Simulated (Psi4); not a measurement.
**Geometry relaxation, with input and output: BN (part 1 of 3)**

System: BN (boron nitride), multiplicity 3.
Method: PBEh-3c/def2-mSVP, UKS (Psi4 1.11).

The atoms were displaced at random from an optimised geometry.

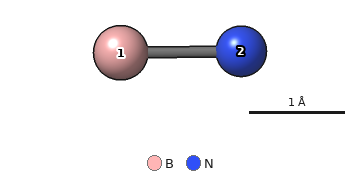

**Figure 1.** The starting structure (ball-and-stick view, seen at a tilt; atoms are numbered from 1 in the order of the input).

### Input file (bn.py)
```python
import psi4

psi4.set_memory('1600 MB')
psi4.set_num_threads(1)
psi4.set_output_file('bn.out', False)

with open('bn.xyz') as f:
    atoms = ''.join(f.readlines()[2:])
mol = psi4.geometry('0 3\n' + atoms + '')

options = {'reference': 'uks', 'geom_maxiter': 60}
psi4.set_options(options)

result, w = psi4.optimize("pbeh-3c", return_wfn=True)
print(f'pbeh-3c energy: {result:.10f} Eh')
print(mol.to_string(dtype='xyz', units='Angstrom'))
```

### File bn.xyz
```
2
BN
B      0.080878     0.007784     0.049009
N     -0.000342    -0.059716     1.314604
```

Hardware: 1 thread of Intel Xeon @ 2.50GHz (Skylake/Cascade Lake), 12 GiB of memory available, shared host.

Command:
```bash
python bn.py
```

### Log
```
Psi4 1.11 release

gradient() will perform analytic gradient computation.

   => Loading Basis Set <=

    Name: DEF2-MSVP
    Role: ORBITAL
    Keyword: BASIS

   => PBEH3C: Empirical Dispersion <=

        s6 =       1.000000
        s8 =       0.000000
        a1 =       0.486000
        a2 =       4.500000

         ---------------------------------------------------------
                                   SCF
                              UKS Reference
                        1 Threads,   1525 MiB Core
         ---------------------------------------------------------

  ==> Geometry <==

    Molecular point group: c2v
    Full point group: C_inf_v

    Geometry (in Angstrom), charge = 0, multiplicity = 3:

       Center              X                  Y                   Z               Mass
    ------------   -----------------  -----------------  -----------------  -----------------
         B           -0.000000000000     0.000000000000    -0.711000482866    11.009305360000
         N            0.000000000000     0.000000000000     0.558993077127    14.003074004430

  Running in c2v symmetry.

  Rotational constants: A = ************  B =      1.69576  C =      1.69576 [cm^-1]
  Rotational constants: A = ************  B =  50837.69687  C =  50837.69687 [MHz]
  Nuclear repulsion =   14.583697868156579

  Charge       = 0
  Multiplicity = 3
  Electrons    = 12
  Nalpha       = 7
  Nbeta        = 5

  ==> Algorithm <==

  SCF Algorithm Type is DF.
  DIIS enabled.
  MOM disabled.
  Fractional occupation disabled.
  Guess Type is SAD.
  Energy threshold   = 1.00e-08
  Density threshold  = 1.00e-08
  Integral threshold = 1.00e-12

  ==> Primary Basis <==

  Basis Set: DEF2-MSVP
    Blend: DEF2-MSVP
    Number of shells: 14
    Number of basis functions: 30
    Number of Cartesian functions: 32
    Spherical Harmonics?: true
    Max angular momentum: 2

  ==> DFT Potential <==

   => LibXC <=

    Version 7.1.2

   => Composite Functional: PBEH3C <=

    PBE Hybrid based 3C composite method with a small basis set, gCP and D3(BJ)

    Deriv               =              1
    GGA                 =           TRUE
    Meta                =          FALSE

    Exchange Hybrid     =           TRUE
    MP2 Hybrid          =          FALSE

   => Exchange Functionals <=

    0.5800     XC_GGA_X_PBE

   => Exact (HF) Exchange <=

    0.4200               HF

   => Correlation Functionals <=

    1.0000     XC_GGA_C_PBE

   => LibXC Density Thresholds  <==

    XC_GGA_C_PBE:  1.00E-12
    XC_GGA_X_PBE:  1.00E-15

   => Molecular Quadrature <=

    Radial Scheme          =       TREUTLER
    Pruning Scheme         =           NONE
    Nuclear Scheme         =       TREUTLER

    Blocking Scheme        =         OCTREE
    BS radius alpha        =              1
    Pruning alpha          =              1
    Radial Points          =             75
    Spherical Points       =            302
    Total Points           =          43088
    Total Blocks           =            396
    Max Points             =            256
    Max Functions          =             30
    Weights Tolerance      =       1.00E-15

   => Loading Basis Set <=

    Name: (DEF2-MSVP AUX)
    Role: JKFIT
    Keyword: DF_BASIS_SCF

  ==> Integral Setup <==

  DFHelper Memory: AOs need 0.001 GiB; user supplied 1.083 GiB.
  SCF_SUBTYPE=INCORE selected. In-core MEM_DF algorithm will be used.
  Using in-core AOs.

  ==> MemDFJK: Density-Fitted J/K Matrices <==

    J tasked:                   Yes
    K tasked:                   Yes
    wK tasked:                   No
    Memory [MiB]:              1109
    Algorithm:                 Core
    Schwarz Cutoff:           1E-12
    Mask sparsity (%):       0.2222
    Fitting Condition:        1E-10

   => Auxiliary Basis Set <=

  Basis Set: (DEF2-MSVP AUX)
    Blend: DEF2-UNIVERSAL-JKFIT
    Number of shells: 50
    Number of basis functions: 152
    Number of Cartesian functions: 182
    Spherical Harmonics?: true
    Max angular momentum: 4

  Cached 100.0% of DFT collocation blocks in 0.034 [GiB].

  Minimum eigenvalue in the overlap matrix is 2.6072951474E-02.
  Reciprocal condition number of the overlap matrix is 7.6358026918E-03.
    Using symmetric orthogonalization.

  ==> Pre-Iterations <==

  SCF Guess: Superposition of Atomic Densities via on-the-fly atomic UHF (no occupation information).

   -------------------------
    Irrep   Nso     Nmo
   -------------------------
     A1        16      16
     A2         2       2
     B1         6       6
     B2         6       6
   -------------------------
    Total      30      30
   -------------------------

  ==> Iterations <==

                           Total Energy        Delta E     RMS |[F,P]|

   @DF-UKS iter SAD:   -78.52493701367317   -7.85249e+01   0.00000e+00
   @DF-UKS iter   1:   -79.12126747289223   -5.96330e-01   2.38476e-02 ADIIS/DIIS
   @DF-UKS iter   2:   -78.91375880774865    2.07509e-01   4.11430e-02 ADIIS/DIIS
   @DF-UKS iter   3:   -79.21631307820546   -3.02554e-01   2.65312e-03 ADIIS/DIIS
   @DF-UKS iter   4:   -79.21748031037940   -1.16723e-03   5.04513e-04 ADIIS/DIIS
   @DF-UKS iter   5:   -79.21759460265665   -1.14292e-04   1.34110e-04 ADIIS/DIIS
   @DF-UKS iter   6:   -79.21761667660033   -2.20739e-05   8.25257e-05 DIIS
   @DF-UKS iter   7:   -79.21762688334957   -1.02067e-05   3.55509e-05 DIIS
   @DF-UKS iter   8:   -79.21762898464073   -2.10129e-06   1.33160e-05 DIIS
   @DF-UKS iter   9:   -79.21762921352759   -2.28887e-07   2.60593e-06 DIIS
   @DF-UKS iter  10:   -79.21762922325129   -9.72371e-09   5.51790e-07 DIIS
   @DF-UKS iter  11:   -79.21762922360158   -3.50283e-10   1.66445e-07 DIIS
   @DF-UKS iter  12:   -79.21762922363280   -3.12212e-11   3.50439e-08 DIIS
   @DF-UKS iter  13:   -79.21762922363423   -1.43530e-12   3.53175e-09 DIIS
  Energy and wave function converged.

  ==> Post-Iterations <==

   Electrons on quadrature grid:
      Nalpha   =    6.9999997989 ; deviation = -2.011e-07
      Nbeta    =    4.9999998751 ; deviation = -1.249e-07
      Ntotal   =   11.9999996740 ; deviation = -3.260e-07

   @Spin Contamination Metric:   4.922047407E-03
   @S^2 Expected:                2.000000000E+00
   @S^2 Observed:                2.004922047E+00
   @S   Expected:                1.000000000E+00
   @S   Observed:                1.000000000E+00

    Orbital Energies [Eh]
    ---------------------

    Alpha Occupied:

       1A1   -14.680850     2A1    -7.055611     3A1    -0.953826
       4A1    -0.463202     1B2    -0.427359     1B1    -0.377881
       5A1    -0.377823

    Alpha Virtual:

       2B2     0.002026     2B1     0.027745     6A1     0.171429
       3B2     0.304927     3B1     0.316931     7A1     0.347098
       8A1     0.681852     9A1     0.779796     4B2     0.831658
       4B1     0.868701    10A1     1.369292     5B2     1.502147
       5B1     1.533915     1A2     1.576805    11A1     1.577247
       2A2     1.934623    12A1     1.934923    13A1     2.231051
       6B2     2.507229     6B1     2.539063    14A1     2.884325
      15A1     8.902912    16A1    19.022403

    Beta Occupied:

       1A1   -14.664655     2A1    -7.035833     3A1    -0.877810
       4A1    -0.404520     1B1    -0.357250

    Beta Virtual:

       1B2    -0.157630     5A1    -0.120487     2B1     0.066174
       2B2     0.102520     6A1     0.200434     3B1     0.341727
       3B2     0.354838     7A1     0.428416     8A1     0.705316
       9A1     0.833247     4B1     0.878372     4B2     0.909408
      10A1     1.403793     5B1     1.576081     5B2     1.586845
       1A2     1.632994    11A1     1.637168     2A2     1.986211
      12A1     1.990577    13A1     2.291624     6B1     2.573770
       6B2     2.576822    14A1     2.925608    15A1     8.933223
      16A1    19.045463

    Final Occupation by Irrep:
             A1    A2    B1    B2
    DOCC [     4,    0,    1,    0 ]
    SOCC [     1,    0,    0,    1 ]
    NA   [     5,    0,    1,    1 ]
    NB   [     4,    0,    1,    0 ]

  @DF-UKS Final Energy:   -79.21762922363423

   => Energetics <=

    Nuclear Repulsion Energy =             14.5836978681565785
    One-Electron Energy =                -135.4788440645249921
    Two-Electron Energy =                  47.9689726352407035
    DFT Exchange-Correlation Energy =      -6.2913916385993414
    Empirical Dispersion Energy =          -0.0000640239071848
    VV10 Nonlocal Energy =                  0.0000000000000000
    Total Energy =                        -79.2176292236342334

  UHF NO Occupations:
  HONO-2 :    1 B1 1.9982863
  HONO-1 :    5 A1 1.0000000
  HONO-0 :    1 B2 1.0000000
  LUNO+0 :    2 B1 0.0017137
  LUNO+1 :    6 A1 0.0004350
  LUNO+2 :    7 A1 0.0003134
  LUNO+3 :    8 A1 0.0000003

Computation Completed

Properties will be evaluated at   0.000000,   0.000000,   0.000000 [a0]

Properties computed using the SCF density matrix

 Multipole Moments:

 ------------------------------------------------------------------------------------
     Multipole            Electronic (a.u.)      Nuclear  (a.u.)        Total (a.u.)
 ------------------------------------------------------------------------------------

 L = 1.  Multiply by 2.5417464519 to convert [e a0] to [Debye]
 Dipole X            :          0.0000000            0.0000000            0.0000000
 Dipole Y            :          0.0000000           -0.0000000           -0.0000000
 Dipole Z            :         -1.4828306            0.6764258           -0.8064048
 Magnitude           :                                                    0.8064048

 ------------------------------------------------------------------------------------

	total time  =          3 seconds =       0.05 minutes

         ------------------------------------------------------------
                                   SCF GRAD
         ------------------------------------------------------------

  ==> Geometry <==

    Molecular point group: c2v
    Full point group: C_inf_v

    Geometry (in Angstrom), charge = 0, multiplicity = 3:

       Center              X                  Y                   Z               Mass
    ------------   -----------------  -----------------  -----------------  -----------------
         B            0.000000000000     0.000000000000    -0.711000482866    11.009305360000
         N            0.000000000000    -0.000000000000     0.558993077127    14.003074004430

  Nuclear repulsion =   14.583697868156579

  ==> Basis Set <==

  Basis Set: DEF2-MSVP
    Blend: DEF2-MSVP
    Number of shells: 14
    Number of basis functions: 30
    Number of Cartesian functions: 32
    Spherical Harmonics?: true
    Max angular momentum: 2

  ==> DFJKGrad: Density-Fitted SCF Gradients <==

    Gradient:                    1
    J tasked:                  Yes
    K tasked:                  Yes
    wK tasked:                  No
    Integrals threads:           1
    Memory [MiB]:             1144
    Schwarz Cutoff:          1E-12
    Fitting Condition:       1E-10

   => Auxiliary Basis Set <=

  Basis Set: (DEF2-MSVP AUX)
    Blend: DEF2-UNIVERSAL-JKFIT
    Number of shells: 50
    Number of basis functions: 152
    Number of Cartesian functions: 182
    Spherical Harmonics?: true
    Max angular momentum: 4

   => Molecular Quadrature <=

    Radial Scheme          =       TREUTLER
    Pruning Scheme         =           NONE
    Nuclear Scheme         =       TREUTLER

    Blocking Scheme        =         OCTREE
    BS radius alpha        =              1
    Pruning alpha          =              1
    Radial Points          =             75
    Spherical Points       =            302
    Total Points           =          43088
    Total Blocks           =            396
    Max Points             =            256
    Max Functions          =             30
    Weights Tolerance      =       1.00E-15

  -Total Gradient:
     Atom            X                  Y                   Z
    ------   -----------------  -----------------  -----------------
       1       -0.000000000000     0.000000000000     0.054034310647
       2       -0.000000000000     0.000000000000    -0.054041399573

	total time  =          1 seconds =       0.02 minutes

    			-----------------------------------------

    			 OPTKING 3.0: for geometry optimizations

    			        with contributions from

    			-----------------------------------------

	                            ===> Fragment 1 <==

	 Z (Atomic Numbers)          Masses                          Geom
	       5.000000            11.009305          0.00000000  0.00000000 -1.34359619
	       7.000000            14.003074          0.00000000 -0.00000000  1.05634382

	 - Coordinate -           - BOHR/RAD -       - ANG/DEG -
	 R(1,2)           =         2.399940           1.269994

	        --- Internal Coordinate Step in ANG or DEG, aJ/ANG or AJ/DEG ---
	-------------------------------------------------------------------------------
	           Coordinate      Previous         Force          Change          New
	           ----------      --------        ------          ------        ------
	               R(1,2)       1.26999        0.44520        0.03731       1.30730
	-------------------------------------------------------------------------------

	                                 ==> Convergence Check <==

	Measures of convergence in internal coordinates in au.

	Criteria marked as inactive (o), active & met (*), and active & unmet ( ).

	----------------------------------------------------------------------------------------------~
	   Step    Total Energy     Delta E     Max Force     RMS Force      Max Disp      RMS Disp   ~
	----------------------------------------------------------------------------------------------~
	  Convergence Criteria     1.00e-06 *    3.00e-04 *             o    1.20e-03 *             o~
	----------------------------------------------------------------------------------------------~
	     1     -79.21762922   -7.92e+01      5.40e-02      5.40e-02 o    7.05e-02      7.05e-02 o  ~
	----------------------------------------------------------------------------------------------

Next Geometry in Ang
	Fragment 1 (Ang)

	    B   0.0000000000   0.0000000000  -0.7296545655
	    N   0.0000000000  -0.0000000000   0.5776471597
```

Run time: the Psi4 run behind this (2 atoms in its input) took 12 s of wall time on one thread of Intel Xeon Platinum 8259CL (Skylake/Cascade Lake). The machine was shared with other jobs, which can slow a run.
